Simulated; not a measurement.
# Into the barrier: NbB₂/AlN/NbC

The density of states of NbB₂/AlN/NbC, layer by layer along the current (PBE). Dotted lines bound the barrier, the dashed one is the Fermi level; the scale's end colour stands for higher values too. The parts are NbB2 AlB2 (0001), AlN zinc blende (111) and NbC rock salt (111). To fit on one net, parts of the stack are strained in the plane by up to 2.2 %. The stack stands between vacuum, so its outermost layers are free surfaces. The barrier is polar; its N face lies on the left electrode.

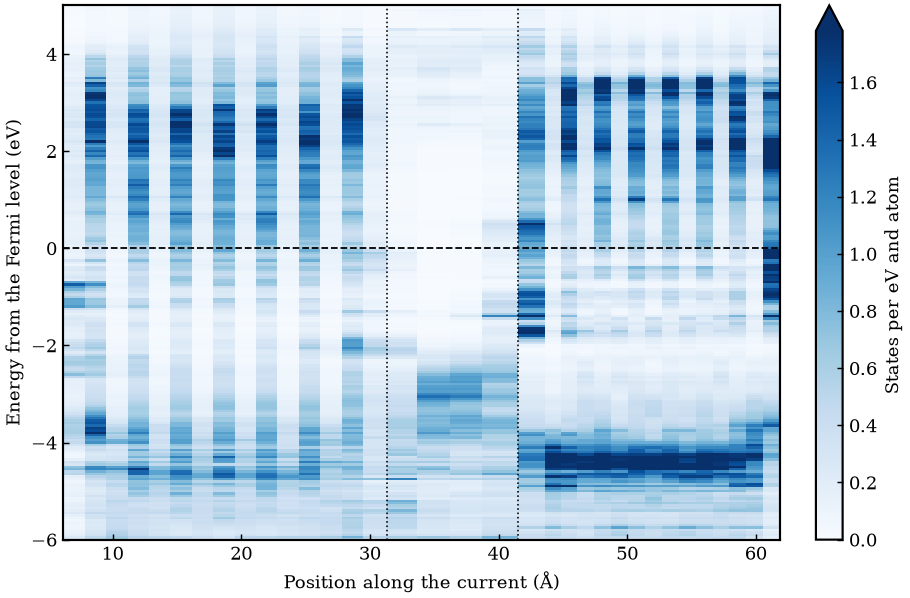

Within 0.15 eV of the Fermi level the layers inside the left electrode have 0.41 to 0.83 (Nb) and 0.085 to 0.14 (B) states per eV and atom and those inside the right one 0.14 to 0.23 (C) and 0.37 to 0.61 (Nb); the barrier's first layer has 0.096 (Al/N), its last one 0.13 (Al/N), and those between them about 0.013. States of a metal reach a little way into an insulator beside it; here few of them are left in the middle.

Unless a measurement is named, the values are calculated.

Run time: 4.1 min on 4 threads of Arm Neoverse V1, shared host (SCF, transmission and DOS, PBE, Nb15Al4B16C7N4, 46 atoms, k-mesh 12×12×1, cutoff 420 eV).
